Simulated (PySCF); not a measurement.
```xyz
17
charge 0, multiplicity 1
C    -3.1707   -0.2632    0.6844
C    -1.8683    0.2384    0.5529
C    -0.7550    0.7814    0.4614
C     0.6595    1.0941    0.3795
C     1.4081    0.8955   -0.9733
C     1.5355   -0.6174   -0.9329
C     1.2520   -1.1653    0.2673
C     1.3615   -0.1344    1.2357
O     1.8432    0.0313    2.3151
H    -3.2373   -1.3022    0.8156
H    -3.5422    0.2451    1.5462
H    -3.7325    0.1910   -0.1155
H     0.8219    2.0675    0.8306
H     2.2408    1.4512   -1.0504
H     0.5527    1.1192   -1.6647
H     1.7756   -1.1944   -1.9300
H     1.3176   -2.1953    0.4734
```

Geometry: a frame of a GFN2-xTB molecular-dynamics simulation, not a minimum.

Work out the structure from the coordinates.

Formula C8H8O. SMILES: `CC#C[C@@H]1CC=CC1=O`. Independent rings (smallest set): 1 of 5 members. Among its groups: ketone, alkene, alkyne. Coordination, clear cases only: 3 C tetrahedral; 1 C linear; 2 C trigonal planar.

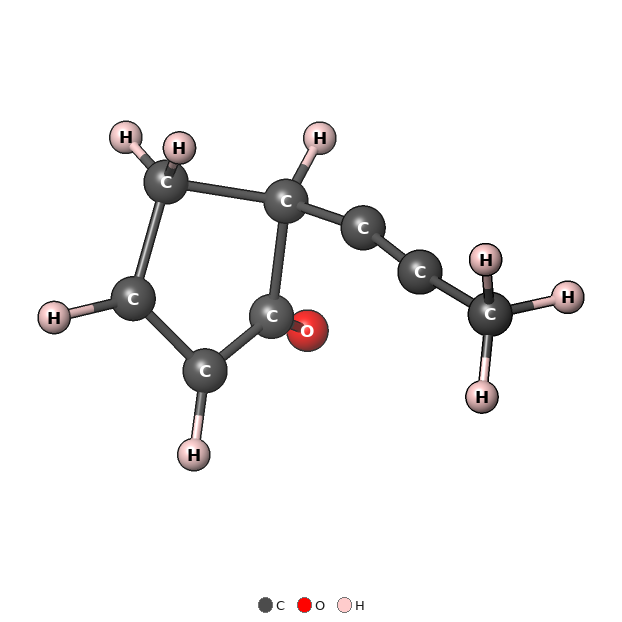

The PBE0/pcSseg-1 NMR shielding run behind this (17 atoms in its input) needed 79 s of wall time on one thread (processor not recorded).
